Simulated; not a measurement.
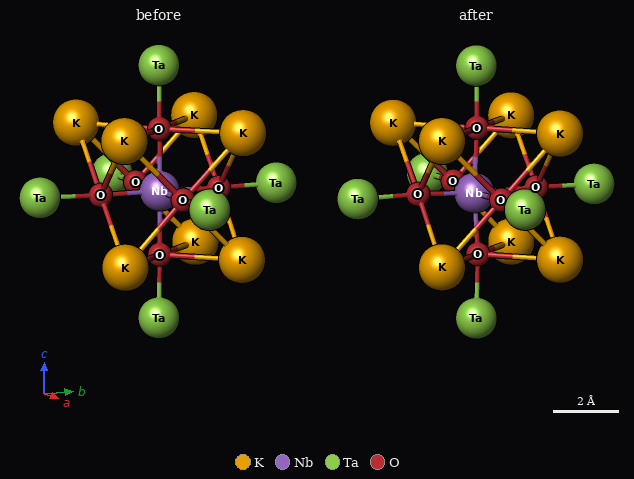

The structure of a defect cell of composition K7NbTa7O24 (cell charge +1) before (left) and after (right) a relaxation, at one scale.

Style: ball-and-stick. Shown: the atoms within 4.2 Å of the atom that moves most (axes of the cell of the calculation), slightly off an axis.

Method: DFT, PBEsol, PAW, plane waves.

Input file:
```yaml
crystal:
  lattice:
    - [7.970878, 0.000000, 0.000000]
    - [0.000000, 7.970878, 0.000000]
    - [0.000000, 0.000000, 7.970878]
  atoms:
    - { symbol: K, position: [0.997366, 0.000236, 0.500997] }
    - { symbol: K, position: [0.998775, 0.504086, 0.999421] }
    - { symbol: K, position: [0.997880, 0.499618, 0.500850] }
    - { symbol: K, position: [0.502664, 0.999715, 0.999618] }
    - { symbol: K, position: [0.496789, 0.997866, 0.499601] }
    - { symbol: K, position: [0.495797, 0.495648, 0.999677] }
    - { symbol: K, position: [0.496285, 0.500218, 0.501282] }
    - { symbol: Nb, position: [0.250999, 0.249342, 0.251985] }
    - { symbol: Ta, position: [0.245424, 0.247621, 0.749026] }
    - { symbol: Ta, position: [0.247160, 0.743678, 0.254358] }
    - { symbol: Ta, position: [0.250542, 0.754759, 0.750845] }
    - { symbol: Ta, position: [0.751860, 0.253803, 0.249381] }
    - { symbol: Ta, position: [0.749746, 0.247541, 0.745638] }
    - { symbol: Ta, position: [0.748345, 0.748941, 0.252361] }
    - { symbol: Ta, position: [0.751246, 0.755002, 0.754049] }
    - { symbol: O, position: [0.247110, 0.250849, 0.999286] }
    - { symbol: O, position: [0.253702, 0.246769, 0.498160] }
    - { symbol: O, position: [0.248526, 0.752745, 0.002069] }
    - { symbol: O, position: [0.247009, 0.750343, 0.500552] }
    - { symbol: O, position: [0.750546, 0.251816, 0.003671] }
    - { symbol: O, position: [0.750049, 0.245501, 0.500813] }
    - { symbol: O, position: [0.752130, 0.748082, 0.998164] }
    - { symbol: O, position: [0.746849, 0.750692, 0.503369] }
    - { symbol: O, position: [0.999253, 0.250709, 0.250390] }
    - { symbol: O, position: [0.995322, 0.252639, 0.749309] }
    - { symbol: O, position: [0.999391, 0.747669, 0.249927] }
    - { symbol: O, position: [0.997572, 0.748981, 0.750749] }
    - { symbol: O, position: [0.499762, 0.244978, 0.251664] }
    - { symbol: O, position: [0.499623, 0.254865, 0.755144] }
    - { symbol: O, position: [0.496739, 0.747530, 0.248251] }
    - { symbol: O, position: [0.503338, 0.748925, 0.748625] }
    - { symbol: O, position: [0.249659, 0.999466, 0.249744] }
    - { symbol: O, position: [0.244795, 0.999798, 0.753160] }
    - { symbol: O, position: [0.246283, 0.500613, 0.249259] }
    - { symbol: O, position: [0.250863, 0.498874, 0.753124] }
    - { symbol: O, position: [0.747462, 0.999824, 0.248799] }
    - { symbol: O, position: [0.748645, 0.998638, 0.748113] }
    - { symbol: O, position: [0.751449, 0.497823, 0.252254] }
    - { symbol: O, position: [0.750225, 0.502989, 0.749826] }
  symmetry: { detect: false }
kpoints:
  mp_grid: { grid: [1, 1, 1], shift: [0.25, 0.25, 0.25] }
hamiltonian:
  xc: pbesol
total_charge: 1
scf:
  occupations: { method: fermi_dirac, width: 0.01 }
relax:
  f_tol: 0.03
  max_steps: 80
  escape_saddle: false
  adjacent_minimum: "off"
output:
  forces: true
  eigenvalues: true
  populations: true
  charged_corrections: { epsilon: 200 }
```

Command:
```bash
dft run in.yaml --threads 2 --pin off --max-ram 20900MiB --runs-dir r --events-out ev --progress --plain --backend cuda --devices 0, --max-vram 18GiB
```

Question: Describe what moved and what it gained.

Answer: The largest move is that of Nb8, 0.11 Å roughly along [−1 −1 −1]. Largest moves by element: Nb 0.11 Å, Ta 0.06 Å, O 0.06 Å, K 0.04 Å. The cell stays as it was. Among the contacts that change: K7–Nb8 3.431 → 3.541 Å, Nb8–O17 1.962 → 2.063 Å, Nb8–O16 2.015 → 1.931 Å, Nb8–O28 1.983 → 2.063 Å. Among the angles between lasting bonds that change: O16–Nb8–O24 88.8° → 94.9°, O16–Nb8–O17 179.6° → 173.9°, O28–Nb8–O34 92.1° → 86.4°. After 5 accepted moves (6 points after the start) the energy has fallen by 0.426 eV per cell of the calculation. Largest force component: 1.5 eV/Å at the start, 0.023 eV/Å at the end. 1 step only repeated the SCF at the same geometry. The run took 9.7 s on 1 × NVIDIA H100 80GB HBM3 with 2 threads of AMD EPYC 7R13 Processor, peak memory 1.4 GiB.

Limits of the set-up: the periodic images lie only 8.0 Å apart, so the values are limited by the cell's size; the cell is charged, on a uniform background, and energies carry no finite-size correction.
